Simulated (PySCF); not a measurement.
SiH3F: geometry relaxation

The run: geometry relaxation of SiH3F. Method and program: PBE0-D3(BJ)/def2-SVP geometry optimisation, gas phase (PySCF 2.14.0).

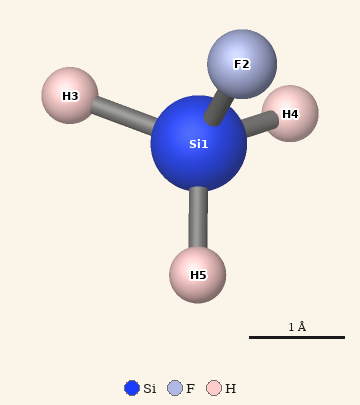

**Figure 1.** The input geometry (ball-and-stick view, seen at a tilt; atoms are numbered from 1 in the order of the input).

**The input**
```
{"job": {"xc": "PBE0", "basis": "def2-SVP", "d3": "d3bj", "grid": 2, "kind": "geom", "shake": 0.01}, "charge": 0, "multiplicity": 1}
Si    -0.071974    -0.021937     0.017346
F      1.491867    -0.057575    -0.208578
H     -0.488899     1.374226    -0.292817
H     -0.605349    -0.959288    -0.930719
H     -0.300696    -0.372251     1.394063
```

The first line tells a small driver script what to run in PySCF; the rest is the geometry in Å.

Launched with:
```bash
OMP_NUM_THREADS=1 python <driver script> task.json out
```

**What the program printed**
```
step   0  E = -390.77906322  max force = 0.037478
step   1  E = -390.78367674  max force = 0.002142
step   2  E = -390.78377753  max force = 0.000193
step   3  E = -390.78377930  max force = 0.000094
optimisation converged
```

**Trajectory as extended XYZ (Å, eV, eV/Å), 4 frames, from step=0 to step=3**
```
5
Properties=species:S:1:pos:R:3:forces:R:3 step=0 energy=-10633.63994
Si   -0.0720   -0.0219    0.0174   -0.4958   1.0545  -0.2586
F     1.4919   -0.0576   -0.2086    1.9272  -0.0477  -0.1892
H    -0.4889    1.3742   -0.2928   -0.2741  -0.0212   0.0810
H    -0.6054   -0.9593   -0.9307   -0.7327  -0.7208  -0.5855
H    -0.3007   -0.3723    1.3941   -0.4247  -0.2649   0.9523
5
Properties=species:S:1:pos:R:3:forces:R:3 step=1 energy=-10633.76548
Si   -0.0329    0.0021   -0.0105   -0.0257  -0.0097   0.0881
F     1.5801   -0.0499   -0.2133   -0.1004   0.0147  -0.0153
H    -0.5243    1.3795   -0.2887    0.0599   0.0201  -0.0333
H    -0.6784   -0.9705   -0.9284    0.0289  -0.0350  -0.1102
H    -0.3514   -0.3740    1.3919    0.0373   0.0099   0.0707
5
Properties=species:S:1:pos:R:3:forces:R:3 step=2 energy=-10633.76822
Si   -0.0409   -0.0008   -0.0050   -0.0085  -0.0071   0.0099
F     1.5695   -0.0497   -0.2142   -0.0029  -0.0080   0.0054
H    -0.5140    1.3814   -0.2929   -0.0008   0.0027  -0.0022
H    -0.6724   -0.9716   -0.9410    0.0048   0.0040  -0.0099
H    -0.3491   -0.3721    1.4041    0.0073   0.0085  -0.0032
5
Properties=species:S:1:pos:R:3:forces:R:3 step=3 energy=-10633.76827
Si   -0.0417   -0.0010   -0.0048   -0.0015  -0.0029   0.0006
F     1.5688   -0.0530   -0.2115    0.0028  -0.0048   0.0033
H    -0.5124    1.3820   -0.2939    0.0000  -0.0001  -0.0010
H    -0.6717   -0.9704   -0.9433    0.0003   0.0040  -0.0020
H    -0.3499   -0.3703    1.4045   -0.0017   0.0038  -0.0009
```

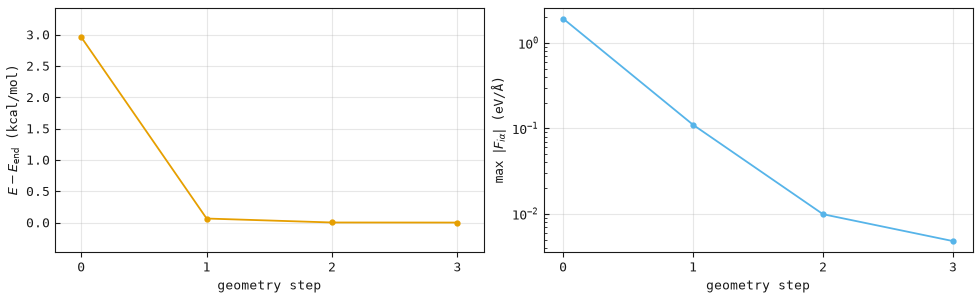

**Figure 2.** Progress of the relaxation, step by step (steps are counted from 0).

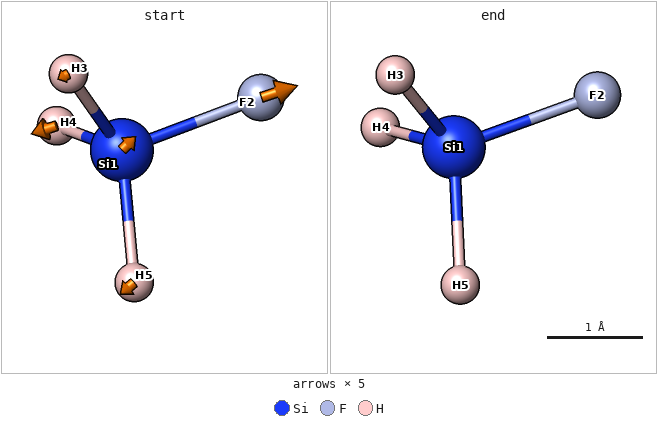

**Figure 3.** Before (left) and after (right) the relaxation, at one scale (ball-and-stick view, seen at a tilt). The orange arrows give the displacements, magnified 5 times. The energy falls by 2.96 kcal/mol in 3 geometry steps. Largest force component: 1.9 eV/Å at the start, 0.0048 eV/Å at the end. F2 moves most after the best rigid fit: 0.084 Å. By element the largest moves are F 0.084 Å, H 0.060 Å, Si 0.043 Å. Distances before and after: Si1–H4 1.436 → 1.489 Å, Si1–F2 1.580 → 1.625 Å. Among the angles that change: H4–Si1–H5 114.4° → 110.3°, F2–Si1–H4 105.0° → 108.6°, F2–Si1–H3 105.6° → 108.6°. (Atoms are counted from 1 in the order of the input.)

**Summary**

```json
{"quantity": "outcome", "value": "converged"}
{"quantity": "total energy", "value": "−390.783779 hartree"}
{"quantity": "dipole moment", "value": "1.42 D"}
{"quantity": "point group", "value": "C3v"}
{"quantity": "hardware", "value": "1 CPU thread, shared host"}
{"quantity": "wall time", "value": "3.2 s"}
{"quantity": "peak memory", "value": "0.28 GiB"}
```

Hardware: one thread of Arm Neoverse V1. The machine was shared with other jobs.
